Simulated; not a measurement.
Run report: CH7B2ClSi, nudged elastic band (part 2 of 2)

CH7B2ClSi; RKS revPBE/def2-SVP. It belongs to a series of runs on one base structure; here: band between the two ends.

Geometry of the input (Å):
```
C  -0.7991  -0.8193  1.2629
B  -0.2746  -0.1114  -0.0465
Si 1.5144  0.8998  0.0243
B  -1.0383  -0.0706  -1.5351
Cl -0.5849  -1.2795  -2.7625
H  -1.4528  -0.0380  1.7288
H  -0.0316  -1.0626  2.0253
H  -1.4552  -1.6967  1.0903
H  1.6681  2.0020  -0.9938
H  2.5900  -0.1275  -0.2579
H  1.7895  1.4805  1.3928
H  -1.8488  0.7682  -1.8945
```

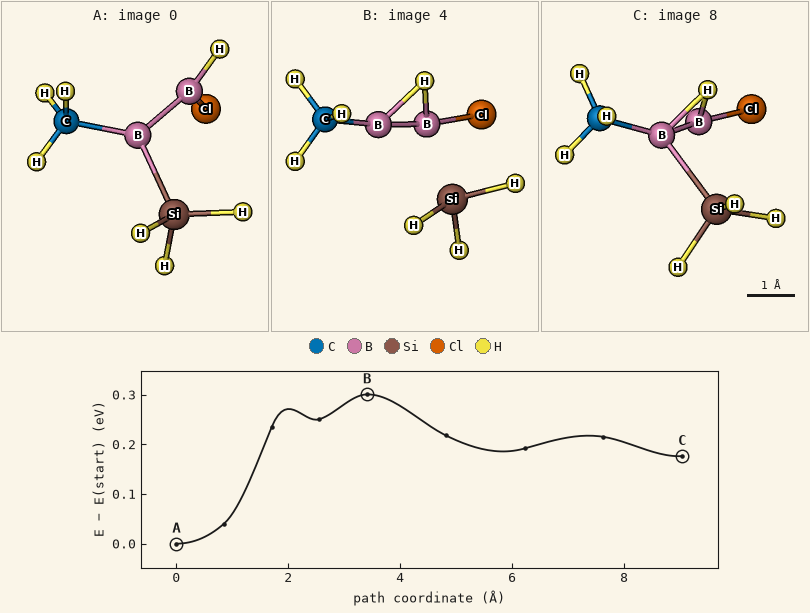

*Images of the last band (counted from 0; ball-and-stick, seen at a tilt) above the energy along the path; the line is a cubic interpolation that uses the forces.*

The highest image is number 4, 0.301 eV above the start and 0.124 eV above the end (the climbing image); the end lies 0.176 eV above the start. The path is 9.04 Å long. The band converged in 34 iterations.

```
Total energy: -22890.78397226 eV, -841.2207950498 hartree
Atom 0 at    -1.081838    -0.622821     1.433834 Å, force     0.018766    -0.012999     0.007889 eV/Å
Atom 1 at    -0.541228    -0.529824    -0.038270 Å, force    -0.027205     0.000616    -0.033042 eV/Å
Atom 2 at     1.316539     0.769077    -0.375885 Å, force    -0.020378     0.007057    -0.004805 eV/Å
Atom 3 at    -0.141689    -0.517463    -1.488783 Å, force     0.028477     0.008714     0.025491 eV/Å
Atom 4 at     0.135239    -0.528827    -3.219369 Å, force    -0.011053    -0.000244     0.005156 eV/Å
Atom 5 at    -1.279151     0.358308     1.910589 Å, force    -0.002777     0.005050     0.001752 eV/Å
Atom 6 at    -0.358720    -1.171270     2.072376 Å, force    -0.007015     0.004327    -0.002002 eV/Å
Atom 7 at    -2.028401    -1.204162     1.436894 Å, force    -0.005135     0.003227     0.003077 eV/Å
Atom 8 at     1.214600     2.160070    -0.949596 Å, force     0.007554     0.000143     0.004434 eV/Å
Atom 9 at     2.562801     0.105853    -0.898062 Å, force    -0.004713    -0.000638    -0.003661 eV/Å
Atom 10 at     1.487265     0.899776     1.117407 Å, force     0.003873    -0.003288    -0.003535 eV/Å
Atom 11 at    -1.208616     0.226286    -0.967036 Å, force     0.019606    -0.011966    -0.000754 eV/Å
Dipole moment:    -0.134986     0.107793     0.219115 e Å
this run last wrote the band of iteration 34 to [file]
```

### The last band as extended XYZ (Å, eV, eV/Å)
```
12
Properties=species:S:1:pos:R:3:forces:R:3 image=0 energy=-22891.08458
C    -0.7991   -0.8193    1.2629    0.0007   0.0002   0.0023
B    -0.2746   -0.1114   -0.0465   -0.0024   0.0015  -0.0082
Si    1.5144    0.8998    0.0243    0.0144   0.0056  -0.0001
B    -1.0383   -0.0706   -1.5351    0.0024  -0.0095  -0.0062
Cl   -0.5849   -1.2795   -2.7625   -0.0021   0.0063   0.0058
H    -1.4528   -0.0380    1.7288   -0.0023   0.0018   0.0021
H    -0.0316   -1.0626    2.0253    0.0023  -0.0023   0.0052
H    -1.4552   -1.6967    1.0903   -0.0017  -0.0032  -0.0014
H     1.6681    2.0020   -0.9938   -0.0019  -0.0050   0.0040
H     2.5900   -0.1275   -0.2579   -0.0075   0.0047   0.0026
H     1.7895    1.4805    1.3928   -0.0019  -0.0028  -0.0063
H    -1.8488    0.7682   -1.8945    0.0001   0.0026   0.0004
12
Properties=species:S:1:pos:R:3:forces:R:3 image=1 energy=-22891.04444
C    -0.8817   -0.8003    1.3250    0.0503  -0.0240  -0.0348
B    -0.2761   -0.2260   -0.0168   -0.0455   0.0280  -0.0062
Si    1.4523    0.8950    0.0032    0.0129   0.0139   0.0242
B    -0.8953   -0.1944   -1.5645   -0.0036  -0.0158  -0.0275
Cl   -0.3427   -1.1999   -2.9224   -0.0295  -0.0127   0.0845
H    -1.1579    0.0809    1.9524   -0.0122   0.0023  -0.0057
H    -0.1197   -1.3334    1.9360    0.0092   0.0108  -0.0096
H    -1.7788   -1.4416    1.2199    0.0190  -0.0202  -0.0093
H     1.4085    2.0326   -0.9882    0.0198  -0.0030   0.0145
H     2.5818   -0.0170   -0.4202    0.0005  -0.0089   0.0113
H     1.7891    1.4712    1.3578    0.0211   0.0038   0.0158
H    -1.7027    0.6779   -1.8481   -0.0420   0.0258  -0.0574
12
Properties=species:S:1:pos:R:3:forces:R:3 image=2 energy=-22890.85021
C    -0.9460   -0.7593    1.3748    0.0356  -0.0483  -0.0116
B    -0.2588   -0.4053   -0.0014    0.0453  -0.0205   0.0173
Si    1.3810    0.8687   -0.0863    0.0246   0.0219   0.0558
B    -0.6634   -0.4027   -1.5591   -0.1209   0.0814   0.0031
Cl   -0.2494   -0.8876   -3.1916   -0.0091  -0.0949   0.0255
H    -1.1293    0.1517    1.9856    0.0200  -0.0165  -0.0023
H    -0.2276   -1.3639    1.9745    0.0116  -0.0110   0.0115
H    -1.8887   -1.3352    1.2910    0.0176  -0.0223  -0.0085
H     1.2570    1.9723   -1.1070    0.0115  -0.0153   0.0132
H     2.5750    0.0317   -0.4812    0.0030  -0.0088   0.0415
H     1.6573    1.5068    1.2531    0.0405   0.0502   0.0246
H    -1.4304    0.5679   -1.4181   -0.0795   0.0841  -0.1702
12
Properties=species:S:1:pos:R:3:forces:R:3 image=3 energy=-22890.83400
C    -1.0174   -0.6861    1.3760   -0.0010  -0.0011  -0.0107
B    -0.4032   -0.3603   -0.0574    0.0070   0.0120   0.0037
Si    1.3296    0.8263   -0.2075    0.0039   0.0010   0.0138
B    -0.3558   -0.6513   -1.5598   -0.0160  -0.0135  -0.0150
Cl   -0.1686   -0.6002   -3.2759   -0.0154  -0.0013   0.0036
H    -1.2097    0.2245    1.9792    0.0027  -0.0060   0.0045
H    -0.2999   -1.3086    1.9510    0.0038  -0.0081  -0.0036
H    -1.9620   -1.2608    1.2955    0.0016  -0.0030  -0.0080
H     1.2381    2.0156   -1.1313    0.0036  -0.0091  -0.0099
H     2.5658    0.0509   -0.5846    0.0031  -0.0026   0.0194
H     1.5417    1.3534    1.1940    0.0046   0.0244   0.0025
H    -1.1819    0.3415   -0.9450    0.0021   0.0074  -0.0002
12
Properties=species:S:1:pos:R:3:forces:R:3 image=4 energy=-22890.78392
C    -1.0818   -0.6228    1.4338    0.0188  -0.0130   0.0079
B    -0.5412   -0.5298   -0.0383   -0.0272   0.0006  -0.0330
Si    1.3165    0.7691   -0.3759   -0.0204   0.0071  -0.0048
B    -0.1417   -0.5175   -1.4888    0.0285   0.0087   0.0255
Cl    0.1352   -0.5288   -3.2194   -0.0111  -0.0002   0.0052
H    -1.2792    0.3583    1.9106   -0.0028   0.0050   0.0018
H    -0.3587   -1.1713    2.0724   -0.0070   0.0043  -0.0020
H    -2.0284   -1.2042    1.4369   -0.0051   0.0032   0.0031
H     1.2146    2.1601   -0.9496    0.0076   0.0001   0.0044
H     2.5628    0.1059   -0.8981   -0.0047  -0.0006  -0.0037
H     1.4873    0.8998    1.1174    0.0039  -0.0033  -0.0035
H    -1.2086    0.2263   -0.9670    0.0196  -0.0120  -0.0008
12
Properties=species:S:1:pos:R:3:forces:R:3 image=5 energy=-22890.86646
C    -0.9920   -0.7437    1.3516    0.0004  -0.0066  -0.0046
B    -0.3838   -0.3442   -0.0677    0.0109   0.0096   0.0025
Si    1.3416    0.8303   -0.1675    0.0019  -0.0006   0.0092
B    -0.4061   -0.5735   -1.5854   -0.0181  -0.0032  -0.0056
Cl   -0.3047   -0.4898   -3.3058   -0.0188   0.0015  -0.0033
H    -1.1818    0.1380    1.9974    0.0042  -0.0085   0.0039
H    -0.2694   -1.3895    1.8938    0.0031  -0.0088  -0.0076
H    -1.9357   -1.3166    1.2518    0.0034  -0.0033  -0.0076
H     1.4098    1.8089   -1.3138    0.0107  -0.0160  -0.0154
H     2.5806   -0.0257   -0.2248    0.0035  -0.0045   0.0317
H     1.3972    1.6373    1.1104   -0.0020   0.0329  -0.0015
H    -1.1789    0.4135   -0.9060    0.0007   0.0074  -0.0016
12
Properties=species:S:1:pos:R:3:forces:R:3 image=6 energy=-22890.89281
C    -0.9196   -0.8637    1.3168   -0.0011   0.0014   0.0003
B    -0.3689   -0.3107   -0.0772    0.0017  -0.0047  -0.0018
Si    1.3516    0.8439   -0.1411   -0.0005   0.0024  -0.0013
B    -0.5165   -0.3925   -1.6073    0.0041  -0.0015   0.0064
Cl   -0.6164   -0.1931   -3.3189    0.0090  -0.0096  -0.0025
H    -1.3520   -0.0613    1.9493    0.0153   0.0094   0.0091
H    -0.0855   -1.3096    1.8976   -0.0009  -0.0165  -0.0061
H    -1.6873   -1.6507    1.1782   -0.0172   0.0131   0.0000
H     1.8229    1.2663   -1.5115   -0.0092   0.0118   0.0047
H     2.4365   -0.0159    0.4600    0.0019   0.0054  -0.0101
H     1.2280    2.1048    0.6851   -0.0014  -0.0064   0.0070
H    -1.2160    0.5275   -0.7968   -0.0017  -0.0049  -0.0057
12
Properties=species:S:1:pos:R:3:forces:R:3 image=7 energy=-22890.86936
C    -0.9243   -0.8395    1.3339   -0.0009   0.0003   0.0021
B    -0.3715   -0.2995   -0.0681    0.0012  -0.0008  -0.0010
Si    1.4015    0.7689   -0.1680   -0.0012   0.0005   0.0000
B    -0.5777   -0.3361   -1.5923   -0.0014   0.0016   0.0026
Cl   -0.7002   -0.1153   -3.3001   -0.0018   0.0020  -0.0016
H    -1.9294   -0.4215    1.5490   -0.0052  -0.0073  -0.0054
H    -0.2740   -0.5774    2.1918   -0.0055   0.0094   0.0018
H    -1.0267   -1.9439    1.3092    0.0097  -0.0011   0.0029
H     1.7806    1.3169   -1.5221    0.0007  -0.0008  -0.0003
H     2.4993   -0.1696    0.2667   -0.0003  -0.0036  -0.0023
H     1.3743    1.9412    0.7874    0.0033  -0.0023   0.0011
H    -1.1752    0.6206   -0.7532    0.0015   0.0021   0.0002
12
Properties=species:S:1:pos:R:3:forces:R:3 image=8 energy=-22890.90824
C    -0.9373   -0.8077    1.3394   -0.0058  -0.0073   0.0012
B    -0.4039   -0.2559   -0.0602    0.0066  -0.0002  -0.0034
Si    1.4335    0.6934   -0.1876   -0.0003  -0.0005  -0.0012
B    -0.6517   -0.2597   -1.5794   -0.0052  -0.0019  -0.0123
Cl   -0.8164    0.0071   -3.2766    0.0008  -0.0019   0.0090
H    -1.9912   -1.1460    1.2750    0.0101   0.0015   0.0040
H    -0.8550   -0.0700    2.1637   -0.0010  -0.0081  -0.0052
H    -0.3264   -1.6900    1.6285   -0.0086   0.0165  -0.0018
H     1.7969    1.2541   -1.5412    0.0020  -0.0015   0.0025
H     2.4815   -0.3303    0.1737   -0.0025   0.0054  -0.0015
H     1.5249    1.8375    0.7976    0.0009  -0.0023   0.0009
H    -1.1782    0.7126   -0.6988    0.0031   0.0004   0.0078
```

### Results in brief

| quantity | value |
| --- | --- |
| outcome | converged |
| highest image above the start | 0.301 eV |
| highest image above the end | 0.124 eV |
| wall time | 5.2 min (CPU time 10 min) |
| peak memory | 0.17 GiB |

### Notes

Whether the highest image is a saddle point, and of what order, was not checked.

Hardware used: 2 threads of Intel Xeon 6975P-C (Granite Rapids). The host was shared with other jobs. The program was a development build.
